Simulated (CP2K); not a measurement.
**Si2H4ClF (SMILES F[SiH]([SiH3])Cl): GFN1-xTB**

What is the energy change on altering one bond length of Si2H4ClF at GFN1-xTB? 

Program for the calculation: CP2K 2026.2.

3 further runs of the same task are left out: 3 set aside as unsound or not needed.

## 1. The structure to begin with

The species is Si2H4ClF (8 atoms), meant as a singlet with charge 0. SMILES: `F[SiH]([SiH3])Cl`. Geometry: relaxed at PBE0-D4/def2-TZVP.

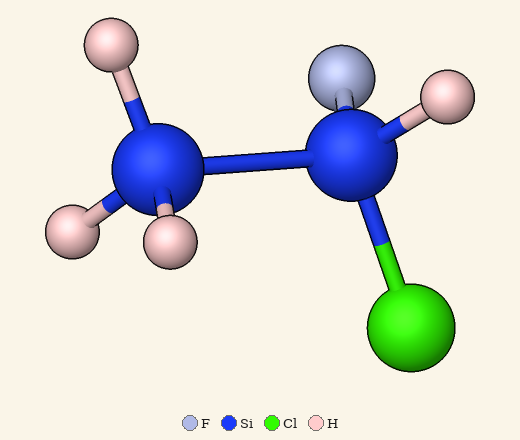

The structure, seen from a chosen angle (fluorine light blue, silicon blue, chlorine green, hydrogen pink).

## 2. A single-point energy at GFN1-xTB

Contents of molecule.inp:

```
&global
    project molecule
    run_type ENERGY
    print_level MEDIUM
&end

&force_eval
    method QUICKSTEP
    &dft
        &qs
            method XTB
            eps_default 1.0E-10
            &xtb
                gfn_type TBLITE
                &tblite
                    method GFN1
                &end
                check_atomic_charges F
            &end
        &end
        &poisson
            periodic NONE
            poisson_solver ANALYTIC
        &end
        &scf
            scf_guess ATOMIC
            eps_scf 1.0E-06
            max_scf 150
            added_mos 2
            &diagonalization
                algorithm STANDARD
            &end
            &mixing
                method DIRECT_P_MIXING
                alpha 0.4
            &end
            &smear ON
                method FERMI_DIRAC
                electronic_temperature [K] 300
            &end
        &end
        # extra output
        &print
            &moments
                periodic F
                reference COM
                max_moment 1
            &end
            &mo ON
                energies T
                occupation_numbers T
                ndigits 6
                &each
                    qs_scf 0
                &end
                add_last NUMERIC
            &end
            &hirshfeld OFF
            &end
        &end
    &end
    # atoms, cell and kinds
    &subsys
        # box in angstrom
        &cell
            abc 18.9 19.5 19.9
            periodic NONE
        &end
        &coord
            F     -1.329000     1.796800     0.161200
            Si    -0.382900     0.812800    -0.667700
            Si     0.539000    -0.793000     0.761300
            Cl    -1.534100    -0.130100    -2.075900
            H      0.596600     1.655400    -1.392300
            H      1.355700    -0.131100     1.812300
            H      1.403500    -1.693800    -0.044400
            H     -0.556600    -1.574100     1.389600
        &end
        &topology
            &center_coordinates
            &end
        &end
    &end
&end
```

Started as:

```
$ OMP_NUM_THREADS=1 cp2k.psmp molecule.inp > molecule.out
```

Output:

```text
CP2K| version string:                                       CP2K version 2026.2
 CP2K| Input file name                                              molecule.inp

 GLOBAL| Basis set file name                                           BASIS_SET
 GLOBAL| Potential file name                                           POTENTIAL
 GLOBAL| Coordinate file name                                      __STD_INPUT__
 GLOBAL| Method name                                                        CP2K
 GLOBAL| Project name                                                   molecule
 GLOBAL| Run type                                                         ENERGY
 GLOBAL| FFT library                                                       FFTW3
 GLOBAL| Diagonalization library                                       ScaLAPACK
 GLOBAL| Global print level                                               MEDIUM
 GLOBAL| Total number of message passing processes                             1
 GLOBAL| Number of threads for this process                                    1
 GLOBAL| CPU model name                                                  UNKNOWN

 CELL| Volume [angstrom^3]:                                          7334.145000
 CELL| Vector a [angstrom]:      18.900     0.000     0.000   |a| =    18.900000
 CELL| Vector b [angstrom]:       0.000    19.500     0.000   |b| =    19.500000
 CELL| Vector c [angstrom]:       0.000     0.000    19.900   |c| =    19.900000
 CELL| Angle (b,c), alpha [degree]:                                    90.000000
 CELL| Angle (a,c), beta  [degree]:                                    90.000000
 CELL| Angle (a,b), gamma [degree]:                                    90.000000
 CELL| Numerically orthorhombic:                                             YES
 CELL| Periodicity                                                          NONE

 GENERATE|  Preliminary Number of Bonds generated:                             0
 GENERATE|  Achieved consistency in connectivity generation.

                  #####   #####        #     #   #     #       #
                 #     # #     #      #    ##### #     #   # #####  ####
                 #     # #           #       #   ###   #       #   #    #
                 #     #  #####     #        #   #  #  #   #   #   ######
                 #   # #       #   #         #   #   # #   #   #   #
                 #    #  #     #  #          #   #  #  # # #   #    #   #
                  #### #  #####  #           #   ###   ##  #   #     ###

                                   GFN1-xTB
                                 Version 0.0

 xTB| Parameter file                                             xTB1_parameters
 xTB| Basis expansion STO-NG                                                   6
 xTB| Basis expansion STO-NG for Hydrogen                                      4
 xTB| Repulsive pair potential accuracy                               0.1000E-09
 xTB| Repulsive enhancement factor                                      0.000000
 xTB| Halogen interaction potential                                            T
 xTB| Halogen interaction potential cutoff radius                         20.000
 xTB| Nonbonded interactions                                                   F
 xTB| vdW potential type:                                              DFTD3(BJ)
 xTB| D3 Dispersion: Parameter                                         dftd3.dat
 xTB| Huckel constants ks kp kd                        1.850     2.250     2.000
 xTB| Huckel constants ksp k2sh                                  2.080     2.850
 xTB| Mataga-Nishimoto exponent                                            2.000
 xTB| Repulsion potential exponent                                         1.500
 xTB| Coordination number scaling kcn(s) kcn(p) kc     0.006    -0.003    -0.005
 xTB| Electronegativity scaling                                           -0.007
 xTB| Halogen potential scaling kxr kx2                          1.300     0.440
 xTB| SCC mixer:                                                       AUTO
 xTB| tblite accuracy:                                                 1.000E+00
 xTB| tblite SCC mixer damping:                                            0.400
 xTB| tblite SCC mixer iterations:                                           250
 xTB| tblite SCC mixer memory:                                               250
 xTB| tblite SCC mixer solver:                                         GVD
 xTB| tblite SCC mixer omega0:                                         1.000E-02
 xTB| tblite SCC mixer min weight:                                     1.000E+00
 xTB| tblite SCC mixer max weight:                                     1.000E+05
 xTB| tblite SCC mixer weight factor:                                  1.000E-02

 ATOMIC KIND INFORMATION

  1. Atomic kind: F                                     Number of atoms:       1

     Orbital Basis Set                                                 F _STO-6G

       Number of orbital shell sets:                                           2
       Number of orbital shells:                                               2
       Number of primitive Cartesian functions:                               12
       Number of Cartesian basis functions:                                    4
       Number of spherical basis functions:                                    4
       Norm type:                                                              3

     AE Potential information for                                       Fluorine
       Gaussian exponent of the core charge distribution:               3.858025
       Electronic configuration (s p d ...):                       2   5   0   0

  2. Atomic kind: Si                                    Number of atoms:       2

     Orbital Basis Set                                                 Si_STO-6G

       Number of orbital shell sets:                                           3
       Number of orbital shells:                                               3
       Number of primitive Cartesian functions:                               16
       Number of Cartesian basis functions:                                   10
       Number of spherical basis functions:                                    9
       Norm type:                                                              3

     AE Potential information for                                        Silicon
       Gaussian exponent of the core charge distribution:               1.623245
       Electronic configuration (s p d ...):                       2   2   0   0

  3. Atomic kind: Cl                                    Number of atoms:       1

     Orbital Basis Set                                                 Cl_STO-6G

       Number of orbital shell sets:                                           3
       Number of orbital shells:                                               3
       Number of primitive Cartesian functions:                               16
       Number of Cartesian basis functions:                                   10
       Number of spherical basis functions:                                    9
       Norm type:                                                              3

     AE Potential information for                                       Chlorine
       Gaussian exponent of the core charge distribution:               2.040608
       Electronic configuration (s p d ...):                       2   5   0   0

  4. Atomic kind: H                                     Number of atoms:       4

     Orbital Basis Set                                                 H _STO-7G

       Number of orbital shell sets:                                           2
       Number of orbital shells:                                               2
       Number of primitive Cartesian functions:                               11
       Number of Cartesian basis functions:                                    2
       Number of spherical basis functions:                                    2
       Norm type:                                                              3

     AE Potential information for                                       Hydrogen
       Gaussian exponent of the core charge distribution:              12.500000
       Electronic configuration (s p d ...):                       1   0   0   0

 MOLECULE KIND INFORMATION

 All atoms are their own molecule, skipping detailed information

 TOTAL NUMBERS AND MAXIMUM NUMBERS

  Total number of            - Atomic kinds:                                   4
                             - Atoms:                                          8
                             - Shell sets:                                    19
                             - Shells:                                        19
                             - Primitive Cartesian functions:                104
                             - Cartesian basis functions:                     42
                             - Spherical basis functions:                     39

  Maximum angular momentum of the orbital basis functions:                     2

 MODULE QUICKSTEP: ATOMIC COORDINATES IN ANGSTROM

   Atom Kind Element         X             Y             Z       Z(eff)     Mass
      1    1 F     9      8.186300     11.495300     10.243000   7.0000  18.9984
      2    2 Si   14      9.132400     10.511300      9.414100   4.0000  28.0855
      3    2 Si   14     10.054300      8.905500     10.843100   4.0000  28.0855
[... 4 lines of this table left out ...]
      8    4 H     1      8.958700      8.124400     11.471400   1.0000   1.0079

 SCF PARAMETERS         Density guess:                                    ATOMIC
                        --------------------------------------------------------
                        max_scf:                                             150
                        max_scf_history:                                       0
                        max_diis:                                              4
                        --------------------------------------------------------
                        eps_scf:                                        1.00E-06
                        eps_scf_history:                                0.00E+00
                        eps_diis:                                       1.00E-01
                        eps_eigval:                                     1.00E-05
                        --------------------------------------------------------
                        level_shift [a.u.]:                             0.000000
                        added MOs                                        26    0
                        --------------------------------------------------------
                        Mixing method:                           DIRECT_P_MIXING
                        --------------------------------------------------------
                        Smear method:                                FERMI_DIRAC
                        Electronic temperature [K]:                        300.0
                        Electronic temperature [a.u.]:                  9.50E-04
                        Accuracy threshold:                             1.00E-10
                        --------------------------------------------------------
                        No outer SCF

 PW_GRID| Information for grid number                                          1
 PW_GRID| Cutoff [a.u.]                                                      1.0
 PW_GRID| spherical cutoff:                                                   NO
 PW_GRID|   Bounds   1             -9       8                Points:          18
 PW_GRID|   Bounds   2             -9       8                Points:          18
 PW_GRID|   Bounds   3             -9       8                Points:          18
 PW_GRID| Volume element (a.u.^3)   8.486         Volume (a.u.^3)     49493.2643
 PW_GRID| Grid span                                                    FULLSPACE

 POISSON| Solver                                                        ANALYTIC
 POISSON| Periodicity                                                       NONE

 Extrapolation method: initial_guess

 Number of electrons:                                                         26
 Number of occupied orbitals:                                                 13
 Number of molecular orbitals:                                                39

 Number of orbital functions:                                                 39
 Number of independent orbital functions:                                     39

 SCF WAVEFUNCTION OPTIMIZATION

  Step     Update method      Time    Convergence         Total energy    Change
  ------------------------------------------------------------------------------
     1 TBLite/Diag 0.40E+00    0.0     0.39551018       -15.1346965756 -1.51E+01
     2 TBLite/Diag 0.40E+00    0.0     0.37289946       -15.3433633677 -2.09E-01
     3 TBLite/Diag 0.40E+00    0.0     0.12670014       -15.4031936770 -5.98E-02
     4 TBLite/Diag 0.40E+00    0.0     0.02006726       -15.4055304084 -2.34E-03
     5 TBLite/Diag 0.40E+00    0.0     0.00409251       -15.4055607926 -3.04E-05
     6 TBLite/Diag 0.40E+00    0.0     0.00331116       -15.4055643363 -3.54E-06
     7 TBLite/Diag 0.40E+00    0.0     0.00120178       -15.4055671530 -2.82E-06
     8 TBLite/Diag 0.40E+00    0.0     0.00030826       -15.4055671637 -1.07E-08
     9 TBLite/Diag 0.40E+00    0.0     0.00015937       -15.4055672411 -7.74E-08
    10 TBLite/Diag 0.40E+00    0.0     0.00001872       -15.4055672422 -1.12E-09
    11 TBLite/Diag 0.40E+00    0.0     0.00000323       -15.4055672423 -5.26E-11
    12 TBLite/Diag 0.40E+00    0.0     0.00000063       -15.4055672423 -9.25E-13

  *** SCF run converged in    12 steps ***

  Core Hamiltonian energy:                                    -15.48302164757339
  Repulsive potential energy:                                   0.06279818210513
  Electrostatic energy:                                         0.01749444694706
  Self-consistent dispersion energy:                            0.00000000000000
  Non-self consistent dispersion energy:                       -0.00283822374571
  Correction for halogen bonding:                               0.00000000000000
  Electronic entropic energy:                                  -0.00000000000000
  Fermi energy:                                                -0.28324369600140

  Total energy:                                               -15.40556724226691
  Total energy (extrapolated to T->0):                        -15.40556724226691

 MULLIKEN POPULATION ANALYSIS

  # Atom   Element   Kind        Atomic population                    Net charge
       1     F          1                 7.232348                     -0.232348
       2     Si         2                 3.618209                      0.381791
       3     Si         2                 3.787066                      0.212934
[... 4 lines of this table left out ...]
       8     H          4                 1.065638                     -0.065638
 # Total charge                          26.000000                     -0.000000

 TB_DIPOLE| Dipole type                                             non-periodic
 TB_DIPOLE| Ref. Point [Bohr]      16.78749331      18.79432014      17.96194908
 TB_DIPOLE| Moment [a.u.]           0.43339888      -0.22549676      -0.12309724
 TB_DIPOLE| Moment [Debye]          1.10158998      -0.57315553      -0.31288196
 TB_DIPOLE| Derivative [a.u.]       0.00000000       0.00000000       0.00000000

 MO| EIGENVALUES AND OCCUPATION NUMBERS
 MO|
 MO|  Index      Eigenvalue [a.u.]        Eigenvalue [eV]             Occupation
 MO|      1              -0.918825             -25.002500               2.000000
 MO|      2              -0.843924             -22.964339               2.000000
 MO|      3              -0.650289             -17.695272               2.000000
[... 35 lines of this table left out ...]
 MO|     39               1.412588              38.438473               0.000000
 MO| Sum:                                                              26.000000
 MO| E(Fermi):           -0.283244 a.u.         -7.707453 eV
 MO| Band gap:            0.165115 a.u.          4.493019 eV

 ENERGY| Total FORCE_EVAL ( QS ) energy [hartree]            -15.405567242266910

 MEMORY| Estimated peak process memory [MiB]                                 144

 -------------------------------------------------------------------------------
 ----                             MULTIGRID INFO                            ----
 -------------------------------------------------------------------------------
 total grid count     :          3080              cutoff [a.u.]            1.00

 -------------------------------------------------------------------------------
 -                                                                             -
 -                                T I M I N G                                  -
 -                                                                             -
 -------------------------------------------------------------------------------
 SUBROUTINE                       CALLS  ASD         SELF TIME        TOTAL TIME
                                MAXIMUM       AVERAGE  MAXIMUM  AVERAGE  MAXIMUM
 CP2K                                 1  1.0    0.002    0.002    0.023    0.023
 qs_energies                          1  2.0    0.000    0.000    0.017    0.017
 scf_env_do_scf                       1  3.0    0.000    0.000    0.014    0.014
 scf_env_do_scf_inner_loop           12  4.0    0.001    0.001    0.014    0.014
 qs_scf_new_mos                      12  5.0    0.000    0.000    0.012    0.012
 calculate_dm_sparse                 13  6.0    0.000    0.000    0.006    0.006
 cp_dbcsr_plus_fm_fm_t               13  7.0    0.000    0.000    0.006    0.006
 dbcsr_multiply_generic              13  8.0    0.000    0.000    0.004    0.004
 qs_init_subsys                       1  2.0    0.001    0.001    0.004    0.004
 eigensolver                         13  6.0    0.000    0.000    0.003    0.003
 make_m2s                            26  9.0    0.000    0.000    0.002    0.002
 copy_dbcsr_to_fm                    25  6.4    0.000    0.000    0.002    0.002
 cp_fm_syevd                         13  7.0    0.002    0.002    0.002    0.002
 dbcsr_complete_redistribute         51  8.2    0.001    0.001    0.002    0.002
 qs_diis_b_step                      11  6.0    0.000    0.000    0.002    0.002
 -------------------------------------------------------------------------------

 -------------------------------------------------------------------------------
```

It took 0.2 s on 1 thread of Arm Neoverse V2, shared host.

(Continued in part 2 of 2.)
